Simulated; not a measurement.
C$_{2}$HAlO

The calculation's input:

```
crystal:
  periodic: [false, false, false]
  atoms:
    - {symbol: C, position_ang: [0.000000, 0.000000, -1.370587]}
    - {symbol: C, position_ang: [0.000000, 0.000000, -0.162911]}
    - {symbol: Al, position_ang: [0.000000, 0.000000, 2.859028]}
    - {symbol: O, position_ang: [0.000000, 0.000000, 1.113133]}
    - {symbol: H, position_ang: [0.000000, 0.000000, -2.438663]}
basis:
  gaussian:
    orbitals: def2-TZVPD
hamiltonian:
  xc: pbe0
output:
  forces: true
  orbitals: {seedname: orbitals}
```

Launched as:

```sh
dft run input.yaml --threads 1 --pin off --max-ram 2610MiB --events-out events.jsonl --progress --plain --runs-dir runs
```

Geometry: PBE0-D3(BJ)/pcseg-1.

Method: isolated molecule in a Gaussian basis; Kohn-Sham density functional theory, functional PBE0.

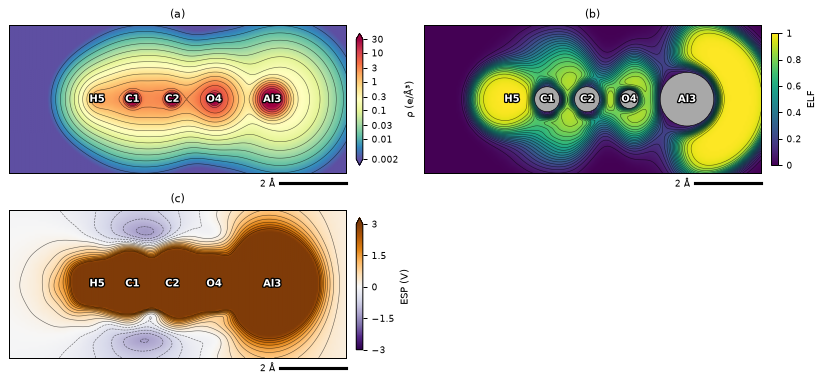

Figure 1. (a) total electron density; (b) ELF; (c) molecular electrostatic potential on a plane that holds the molecular axis. Grey discs cover the atomic cores in the ELF map.

### Interpret the plot.

The plane passes through C, Al, O and H nuclei. C–C (1.21 Å): ρ at the midpoint is about 2.7 e/Å³; the ELF peaks at about 0.80 between the atoms; a multiple bond. C–O (1.28 Å): ρ is about 2.8 e/Å³ halfway; the ELF peaks at about 0.90 between the atoms, as expected for a short, strongly polar bond. Al–O (1.75 Å): ρ is about 0.71 e/Å³ halfway; the ELF peaks at about 0.85 in the valence shell of O, 0.5 Å from its nucleus, and is about 0.40 at the midpoint. C–H (1.07 Å): ρ is about 2.1 e/Å³ halfway; the ELF climbs to about 1 towards the hydrogen, as it does in any bond to H; an ordinary covalent bond to hydrogen. The ELF also peaks beside O4, away from the bonds: lone-pair regions. In this plane, outside the dense part of the molecule, the potential is most negative (−1.4 V) near C1.

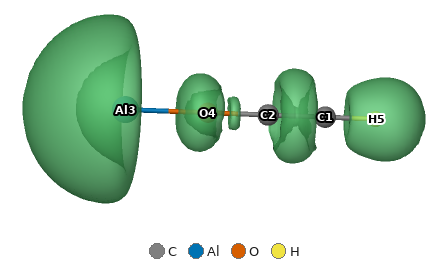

Figure 2. Isosurface of the electron localisation function at 0.8 (green), seen from one side. Core shells and regions of very low density are left out.

### What do the ELF domains correspond to?

At this value the surface marks out one region between bonded C–C atoms (shared pairs), one region between bonded C–O atoms (shared pairs), one region around a hydrogen nucleus, one lobe on Al, pointing away from the bonds (lone pairs) and one region wrapped around O (its valence shell).

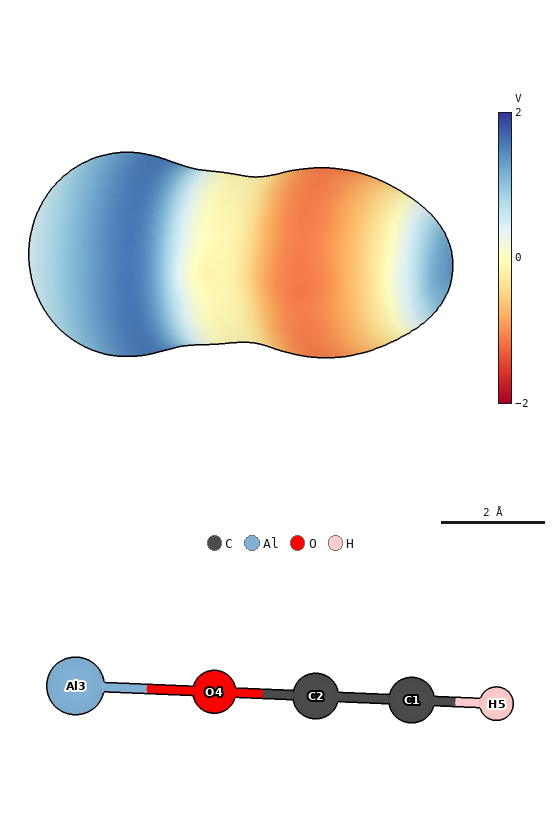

Figure 3. The molecular electrostatic potential painted on the density surface at 0.002 e/bohr³, seen at a tilt; the colour scale runs from red (negative) to blue (positive). The bare structure is drawn below in the same view.

### Where is the surface potential most negative and most positive?

The most negative region (about −1.2 V, or −28 kcal/mol for a unit charge) lies over C1, the most positive (about +1.6 V, or +37 kcal/mol for a unit charge) over Al3.

### What dipole moment does the calculation give?

Its dipole moment is 1.93 D.

The run behind this (5 atoms in its input) needed 5.7 s of wall time on one thread of Arm Neoverse V1. The host was shared, and the program was a development build.
